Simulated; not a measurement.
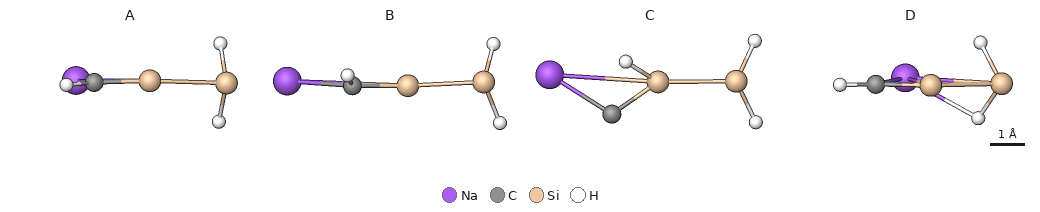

4 geometries from one relaxation of CH3NaSi2, in shuffled order. The picture is a ball-and-stick view, seen at a tilt.



All numbers below come from an electronic-structure code, RKS PBE-D4/def2-SVP. Set-up: force threshold 0.03 eV/Å; at most 250 steps.

Q: Put them in the order of the run, from the start to the converged end.

A: C, B, A, D. They are steps 0, 8, 16, 28, at +71.3 kcal/mol, +10.7 kcal/mol, +4.14 kcal/mol relative to the last. Over 27 accepted moves (28 points after the start) the energy falls by 71.3 kcal/mol. The largest force component goes from 4 to 0.0056 eV/Å. The line search rejected the trial step at point 25 of the run, counted from 0. The Na atom moves most after the best rigid fit: 3.05 Å. Largest moves by element: Na 3.05 Å, H 1.56 Å, Si 1.28 Å, C 1.19 Å. Near-neighbour distances that change, for instance: H–Na 6.281 → 2.512 Å, H–Na 6.174 → 2.547 Å, Na–Si 5.568 → 3.193 Å, H–Si 1.420 → 2.700 Å. New bonds form: C–H (1.77 → 1.10 Å). Bonds break: H–Si (1.42 → 2.70 Å). Bond angles that change, for instance: Na–Si–Si 175.6° → 74.4°, Na–C–Si 111.2° → 80.6°, Si–Si–H 109.7° → 86.0°. Among other motions, torsion angles change about C–Si by about 180°.

Cost: the run behind this (7 atoms in its input) took 46 s on 2 threads of Arm Neoverse V1. Launch command: `dft run in.yaml --threads 2 --pin off --events-out ev --progress --plain --max-ram 4352MiB`. The host was shared, so the time is rough. The program was a development build.
